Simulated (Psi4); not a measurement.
Single-point calculation of CH4FOSi

CH4FOSi, multiplicity 2, computed with CAM-B3LYP/def2-SVP, UKS (Psi4 1.11).

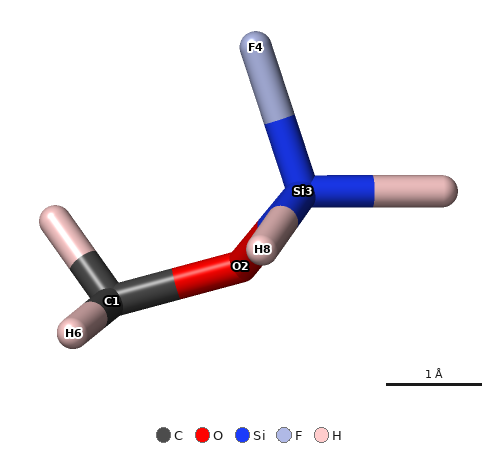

Fig. 1: The input geometry (stick view, seen at a tilt; atoms are numbered from 1 in the order of the input).

Results in brief

- outcome: converged
- total energy: −504.756281 hartree
- basis functions: 80
- ⟨S²⟩: 0.753
- dipole moment: 1.13 D
- hardware: 1 thread of AMD EPYC (Zen 3), 128 GiB of memory available, shared host
- wall time: 11 s
- peak memory: 0.6 GiB

Input (run.py)
```python
import psi4

psi4.set_memory('1600 MB')
psi4.set_num_threads(1)
psi4.set_output_file('run.log', False)

mol = psi4.geometry("""
0 2
C
O 1 1.411971
Si 2 1.622544 1 125.16231
F 3 1.59753 2 111.11274 1 -70.13521
H 1 1.093506 2 110.64255 3 82.54198
H 1 1.096019 5 108.78135 2 122.99953
H 3 1.47444 4 108.18408 2 116.98007
H 3 1.483344 7 114.16085 2 122.64748
symmetry c1
""")

psi4.set_options({
    'reference': 'uks',
})

result = psi4.energy('cam-b3lyp/def2-SVP', molecule=mol)
print(f'cam-b3lyp/def2-SVP energy: {result:.10f} Eh')
```

Command:
```bash
python run.py
```

Output
```
h
    h
    h

    -----------------------------------------------------------------------

    Memory:     1.5 GiB
    Threads:    1
                ecpint, einsums, f̶o̶r̶t̶e̶, gauxc, gcp, g̶d̶m̶a̶, geometric, g̶p̶u̶_̶d̶f̶c̶c̶,
                i̶n̶t̶e̶g̶r̶a̶t̶o̶r̶x̶x̶, i̶p̶i̶, libefp, m̶d̶i̶, m̶p̶2̶d̶, m̶r̶c̶c̶, ooo,
                o̶p̶e̶n̶f̶e̶r̶m̶i̶o̶n̶p̶s̶i̶4̶, pcmsolver, p̶s̶i̶4̶f̶o̶c̶k̶c̶i̶, p̶s̶i̶x̶a̶s̶,
                p̶y̶e̶i̶n̶s̶u̶m̶s̶, r̶e̶s̶p̶, s̶i̶m̶i̶n̶t̶, s̶n̶s̶m̶p̶2̶,
                v̶2̶r̶d̶m̶_̶c̶a̶s̶s̶c̶f̶

   => Loading Basis Set <=

    Name: DEF2-SVP
    Role: ORBITAL
    Keyword: BASIS

         ---------------------------------------------------------
                                   SCF
                              UKS Reference
                        1 Threads,   1525 MiB Core
         ---------------------------------------------------------

  ==> Geometry <==

    Molecular point group: c1
    Full point group: C1

    Geometry (in Angstrom), charge = 0, multiplicity = 2:

       Center              X                  Y                   Z               Mass
    ------------   -----------------  -----------------  -----------------  -----------------
         C            0.326380708139     1.024230640624    -1.722715230292    12.000000000000
         O            0.326380708139     1.024230640624    -0.310744230292    15.994914619570
         SI           0.326380708139    -0.302237869699     0.623670197603    27.976926534650
         F           -1.075235896305    -1.064306887112     0.541063855561    18.998403162730
         H           -0.688263116931     0.891406477887    -2.108216231689     1.007825032230
         H            0.964311454005     0.230055393939    -2.127174980319     1.007825032230
         H            0.521187072443     0.153517851580     2.012306405019     1.007825032230
         H            1.345632481478    -1.272430995503     0.154457512858     1.007825032230

  Running in c1 symmetry.

  Rotational constants: A =      0.43499  B =      0.13615  C =      0.11569 [cm^-1]
  Rotational constants: A =  13040.69932  B =   4081.79263  C =   3468.31536 [MHz]
  Nuclear repulsion =  173.265525103606677

  Charge       = 0
  Multiplicity = 2
  Electrons    = 41
  Nalpha       = 21
  Nbeta        = 20

  ==> Algorithm <==

  SCF Algorithm Type is DF.
  DIIS enabled.
  MOM disabled.
  Fractional occupation disabled.
  Guess Type is SAD.
  Energy threshold   = 1.00e-06
  Density threshold  = 1.00e-06
  Integral threshold = 1.00e-12

  ==> Primary Basis <==

  Basis Set: DEF2-SVP
    Blend: DEF2-SVP
    Number of shells: 38
    Number of basis functions: 80
    Number of Cartesian functions: 84
    Spherical Harmonics?: true
    Max angular momentum: 2

  ==> DFT Potential <==

   => LibXC <=

    Version 7.1.2

   => Composite Functional: CAM-B3LYP <=

    CAM-B3LYP Hyb-GGA Exchange-Correlation Functional

    Deriv               =              1
    GGA                 =           TRUE
    Meta                =          FALSE

    Exchange Hybrid     =           TRUE
    MP2 Hybrid          =          FALSE

   => Exchange Functionals <=

    0.3500         Becke 88 [omega = 0.3300]
    0.4600   Short-range recipe for B88 functional - erf [omega = 0.3300]

   => Exact (HF) Exchange <=

    0.4600            HF,LR [omega = 0.3300]
    0.1900               HF

   => Correlation Functionals <=

    0.1900   Vosko, Wilk & Nusair (VWN5)
    0.8100   Lee, Yang & Parr

   => LibXC Density Thresholds  <==

    XC_HYB_GGA_XC_CAM_B3LYP:  1.00E-14

   => Molecular Quadrature <=

    Radial Scheme          =       TREUTLER
    Pruning Scheme         =           NONE
    Nuclear Scheme         =       TREUTLER

    Blocking Scheme        =         OCTREE
    BS radius alpha        =              1
    Pruning alpha          =              1
    Radial Points          =             75
    Spherical Points       =            302
    Total Points           =         173198
    Total Blocks           =           1371
    Max Points             =            255
    Max Functions          =             79
    Weights Tolerance      =       1.00E-15

   => Loading Basis Set <=

    Name: (DEF2-SVP AUX)
    Role: JKFIT
    Keyword: DF_BASIS_SCF

  ==> Integral Setup <==

  DFHelper Memory: AOs need 0.064 GiB; user supplied 0.798 GiB.
  SCF_SUBTYPE=INCORE selected. In-core MEM_DF algorithm will be used.
  Using in-core AOs.

  ==> MemDFJK: Density-Fitted J/K Matrices <==

    J tasked:                   Yes
    K tasked:                   Yes
    wK tasked:                  Yes
    Omega:                3.300E-01
    Memory [MiB]:               816
    Algorithm:                 Core
    Schwarz Cutoff:           1E-12
    Mask sparsity (%):       0.6875
    Fitting Condition:        1E-10

   => Auxiliary Basis Set <=

  Basis Set: (DEF2-SVP AUX)
    Blend: DEF2-UNIVERSAL-JKFIT
    Number of shells: 137
    Number of basis functions: 429
    Number of Cartesian functions: 510
    Spherical Harmonics?: true
    Max angular momentum: 4

  Cached 100.0% of DFT collocation blocks in 0.320 [GiB].

  Minimum eigenvalue in the overlap matrix is 1.3211174978E-02.
  Reciprocal condition number of the overlap matrix is 2.7865187819E-03.
    Using symmetric orthogonalization.

  ==> Pre-Iterations <==

  SCF Guess: Superposition of Atomic Densities via on-the-fly atomic UHF (no occupation information).

   -------------------------
    Irrep   Nso     Nmo
   -------------------------
     A         80      80
   -------------------------
    Total      80      80
   -------------------------

  ==> Iterations <==

                           Total Energy        Delta E     RMS |[F,P]|

   @DF-UKS iter SAD:  -504.02612594906861   -5.04026e+02   0.00000e+00
   @DF-UKS iter   1:  -504.63975174403771   -6.13626e-01   6.85536e-03 DIIS/ADIIS
   @DF-UKS iter   2:  -504.60535161968846    3.44001e-02   8.21616e-03 DIIS/ADIIS
   @DF-UKS iter   3:  -504.75466765109348   -1.49316e-01   7.38258e-04 DIIS/ADIIS
   @DF-UKS iter   4:  -504.75600360470253   -1.33595e-03   2.86139e-04 DIIS/ADIIS
   @DF-UKS iter   5:  -504.75623842664601   -2.34822e-04   1.10461e-04 DIIS/ADIIS
   @DF-UKS iter   6:  -504.75627313405442   -3.47074e-05   3.65816e-05 DIIS
   @DF-UKS iter   7:  -504.75627943799014   -6.30394e-06   1.05546e-05 DIIS
   @DF-UKS iter   8:  -504.75628083228190   -1.39429e-06   3.00988e-06 DIIS
   @DF-UKS iter   9:  -504.75628091399017   -8.17083e-08   7.35101e-07 DIIS
  Energy and wave function converged.

  ==> Post-Iterations <==

   Electrons on quadrature grid:
      Nalpha   =   20.9999978960 ; deviation = -2.104e-06
      Nbeta    =   19.9999986184 ; deviation = -1.382e-06
      Ntotal   =   40.9999965143 ; deviation = -3.486e-06

   @Spin Contamination Metric:   2.511731328E-03
   @S^2 Expected:                7.500000000E-01
   @S^2 Observed:                7.525117313E-01
   @S   Expected:                5.000000000E-01
   @S   Observed:                5.000000000E-01

    Orbital Energies [Eh]
    ---------------------

    Alpha Occupied:

       1A    -66.254886     2A    -24.751969     3A    -19.238174
       4A    -10.342192     5A     -5.417996     6A     -3.782534
       7A     -3.780722     8A     -3.778173     9A     -1.246683
      10A     -1.114451    11A     -0.767903    12A     -0.642718
      13A     -0.571447    14A     -0.554306    15A     -0.531906
      16A     -0.515239    17A     -0.483500    18A     -0.475376
      19A     -0.409930    20A     -0.384731    21A     -0.313969

    Alpha Virtual:

      22A      0.088790    23A      0.090594    24A      0.133292
      25A      0.140259    26A      0.163361    27A      0.182299
      28A      0.224556    29A      0.260121    30A      0.370406
      31A      0.434476    32A      0.469836    33A      0.489719
      34A      0.510965    35A      0.520666    36A      0.560979
      37A      0.573198    38A      0.580630    39A      0.612772
      40A      0.685013    41A      0.701106    42A      0.759691
      43A      0.920305    44A      0.933320    45A      0.941396
      46A      1.088286    47A      1.108514    48A      1.213985
      49A      1.311878    50A      1.327537    51A      1.334300
      52A      1.368081    53A      1.404009    54A      1.531037
      55A      1.617376    56A      1.632578    57A      1.662341
      58A      1.678027    59A      1.723373    60A      1.746405
      61A      1.846486    62A      1.917685    63A      1.946792
      64A      2.100493    65A      2.133027    66A      2.162843
      67A      2.259199    68A      2.373462    69A      2.711870
      70A      2.771672    71A      2.870239    72A      2.889948
      73A      3.060305    74A      3.135069    75A      3.156726
      76A      3.239698    77A      3.251731    78A      3.270422
      79A      3.370232    80A      3.626454

    Beta Occupied:

       1A    -66.254691     2A    -24.751903     3A    -19.235053
       4A    -10.326240     5A     -5.417729     6A     -3.782298
       7A     -3.780331     8A     -3.778007     9A     -1.246496
      10A     -1.105960    11A     -0.740904    12A     -0.634742
      13A     -0.565554    14A     -0.547297    15A     -0.527424
      16A     -0.511465    17A     -0.477036    18A     -0.455745
      19A     -0.404594    20A     -0.380851

    Beta Virtual:

      21A     -0.028396    22A      0.090023    23A      0.093404
      24A      0.138930    25A      0.142982    26A      0.167032
      27A      0.189623    28A      0.229960    29A      0.270226
      30A      0.372158    31A      0.442744    32A      0.474835
      33A      0.497184    34A      0.525797    35A      0.554245
      36A      0.563588    37A      0.576321    38A      0.589093
      39A      0.622012    40A      0.699882    41A      0.713600
      42A      0.768322    43A      0.921956    44A      0.940978
      45A      0.943000    46A      1.100800    47A      1.116405
      48A      1.223586    49A      1.313010    50A      1.328955
      51A      1.335050    52A      1.377237    53A      1.411980
      54A      1.539535    55A      1.621278    56A      1.636385
      57A      1.673185    58A      1.684634    59A      1.733977
      60A      1.747081    61A      1.847172    62A      1.937288
      63A      1.973096    64A      2.107770    65A      2.158196
      66A      2.197664    67A      2.260022    68A      2.395128
      69A      2.720798    70A      2.783146    71A      2.887402
      72A      2.906689    73A      3.072587    74A      3.136554
      75A      3.157050    76A      3.240858    77A      3.255328
      78A      3.274611    79A      3.378856    80A      3.626818

    Final Occupation by Irrep:
              A
    DOCC [    20 ]
    SOCC [     1 ]
    NA   [    21 ]
    NB   [    20 ]

  @DF-UKS Final Energy:  -504.75628091399017

   => Energetics <=

    Nuclear Repulsion Energy =            173.2655251036066772
    One-Electron Energy =               -1041.6916051049365706
    Two-Electron Energy =                 398.6534036929829199
    DFT Exchange-Correlation Energy =     -34.9836046056432011
    Empirical Dispersion Energy =           0.0000000000000000
    VV10 Nonlocal Energy =                  0.0000000000000000
    Total Energy =                       -504.7562809139901674

  UHF NO Occupations:
  HONO-2 :   19  A 1.9997267
  HONO-1 :   20  A 1.9994128
  HONO-0 :   21  A 1.0000000
  LUNO+0 :   22  A 0.0005872
  LUNO+1 :   23  A 0.0002733
  LUNO+2 :   24  A 0.0002558
  LUNO+3 :   25  A 0.0001256

Computation Completed

Properties will be evaluated at   0.000000,   0.000000,   0.000000 [a0]

Properties computed using the SCF density matrix

 Multipole Moments:

 ------------------------------------------------------------------------------------
     Multipole            Electronic (a.u.)      Nuclear  (a.u.)        Total (a.u.)
 ------------------------------------------------------------------------------------

 L = 1.  Multiply by 2.5417464519 to convert [e a0] to [Debye]
 Dipole X            :         -2.7170821            3.0318854            0.3148033
 Dipole Y            :         -1.2099562            1.0047400           -0.2052162
 Dipole Z            :          2.1994849           -2.4375862           -0.2381013
 Magnitude           :                                                    0.4448674

 ------------------------------------------------------------------------------------

	total time  =          9 seconds =       0.15 minutes
```

Standard output
```
cam-b3lyp/def2-SVP energy: -504.7562809140 Eh
```
